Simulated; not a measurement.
# Work function of Zr(0001) under Se

PBE in the unnamed code; the work function is that of the covered face.

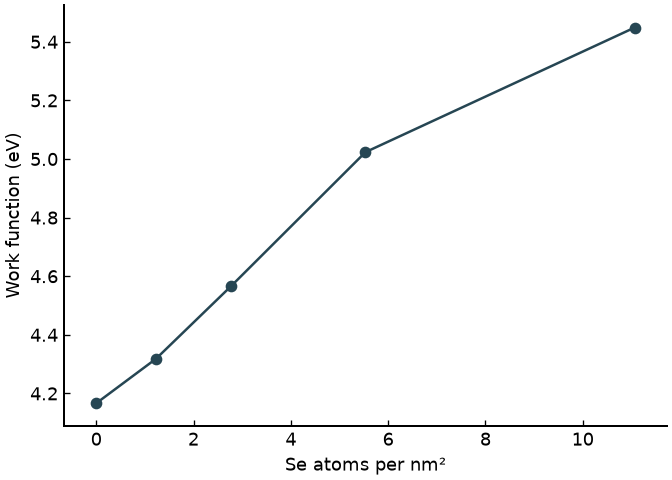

The clean face has 4.17 eV. With Se the work function rises to 5.45 eV at 11.1 per nm², the densest layer that was run. Se was placed in fcc hollows in every run. Whether layers this dense form on the real surface, or with other sites, isn't tested.

Unless a measurement is named, the values are calculated.

Wall times in the study that this comes from, which may hold more runs than are used here (unnamed code, PBE, cutoff 420 eV), all on 4 threads of Arm Neoverse V2, shared host:

| run | formula | atoms | k-mesh | wall time |
| --- | --- | --- | --- | --- |
| relaxation of atoms | Zr | 4 | 11×11×1 | 11 s |
| relaxation of atoms | Zr36Se | 37 | 4×4×1 | 15 min |
| relaxation of atoms and DOS | Zr16Se | 17 | 6×6×1 | 2.9 min |
| relaxation of atoms and DOS | Zr8Se | 18 | 6×6×1 | 5.9 min |
| relaxation of atoms | Zr4Se | 5 | 11×11×1 | 22 s |
